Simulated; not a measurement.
**Single-point calculation of AlH (charge +1)**

- system: AlH, charge +1, multiplicity 2
- method: B2PLYP/3-21G, UKS

The geometry is that of the parent species in another charge or spin state. The geometry comes from this level: PBE0-D4/def2-TZVP.

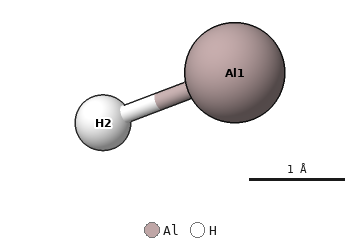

**Figure 1.** The structure as given in the input (ball-and-stick view, seen at a tilt; atoms are numbered from 1 in the order of the input). Sticks mark near contacts. Bond lengths as drawn: Al–H 1.66 Å.

Input
```yaml
crystal:
  periodic: [false, false, false]
  atoms:
    - {symbol: Al, position_ang: [-0.000000, 0.000000, -0.025640]}
    - {symbol: H, position_ang: [0.000000, -0.000000, 1.639110]}
basis:
  gaussian:
    orbitals: 3-21G.json
total_charge: 1
magnetization:
  spin_polarized: true
  initial_magnetization: 1
hamiltonian:
  xc: {name: B2PLYP}
correlation:
  frozen_orbitals: {Al: 5, H: 0}
accuracy: high
```

Machine: 1 thread of Arm Neoverse V2, 24 GiB of memory available, shared host.

Launched with:
```bash
dft run run.yaml --threads 1 --pin off --max-ram 3480MiB --events-out events.jsonl --progress --plain --runs-dir runs
```

Log
```
Functional definition: B2PLYP
  name "B2PLYP"
  parameter a = 0.53
  parameter c = 0.27
  exchange = (1 - a)*b88_x + a*exact_x
  correlation = (1 - c)*lyp_c + c*(mp2_os + mp2_ss)
280 factors; integrals over basis functions are off by at most 2.6e-9 eV
mean field evaluation 1: about -6563.0417 eV, gradient 6.2e0 eV
mean field evaluation 2: about -6563.0411 eV, gradient 6.2e0 eV
mean field evaluation 4: about -6563.5968 eV, gradient 4.8e-1 eV
mean field evaluation 8: about -6563.6013 eV, gradient 1.1e-2 eV
mean field evaluation 16: about -6563.6013 eV, gradient 6.4e-8 eV
mean field -6563.60132026 eV, -241.2078995507 hartree, gradient 6.6e-8 eV, S^2 0.768394; 0 other end points of the search recorded, 0 dependent functions left out
5 core orbitals not correlated: weight in the atoms' cores, before any rotation towards them, 1.000 or more for the frozen orbitals, at most 0.000 for the correlated occupied ones
reference -6563.60133675 eV, -241.2079001569 hartree; 2, 1 occupied and 8, 9 virtual orbitals, 280 factors
second order -0.68134232 eV of doubles, -0.00000000 eV of singles
Total energy: -6563.78529918 eV, -241.2146606513 hartree
```

Key numbers

- outcome: converged
- total energy: −241.214661 hartree
- SCF energy: −241.207900 hartree
- basis functions: 15
- ⟨S²⟩: 0.768
- SCF solution under orbital rotations: stable
- wall time: 0.7 s
- peak memory: 0.096 GiB
